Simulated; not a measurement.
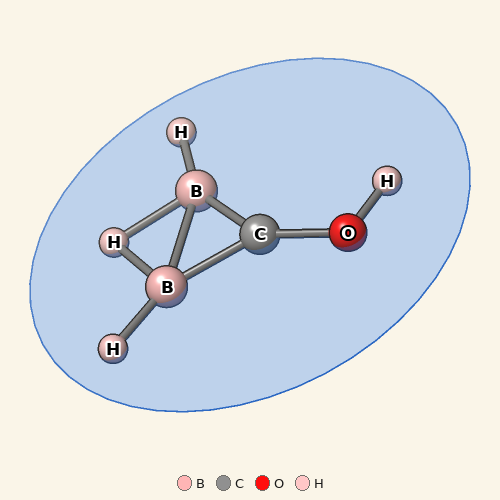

All proper rotation axes (lines) and mirror planes (discs) of the structure are drawn in. Depth is shown by fading: the farther an atom, the more it takes the colour of the background. The computed structure is the end point of a PBE-D4/def2-SVP optimisation. No frequency run is at hand to confirm it as a minimum.

Q: Name the symmetry elements and the point group.

A: It has 1 mirror plane. Point group Cs. The group has 2 operations. The geometry is achiral, and symmetry allows a dipole moment.

Run time: the run behind this (8 atoms in its input) took 11 s of wall time on 2 threads of Intel Xeon Platinum 8259CL. The host was shared with other jobs. The program was a development build.
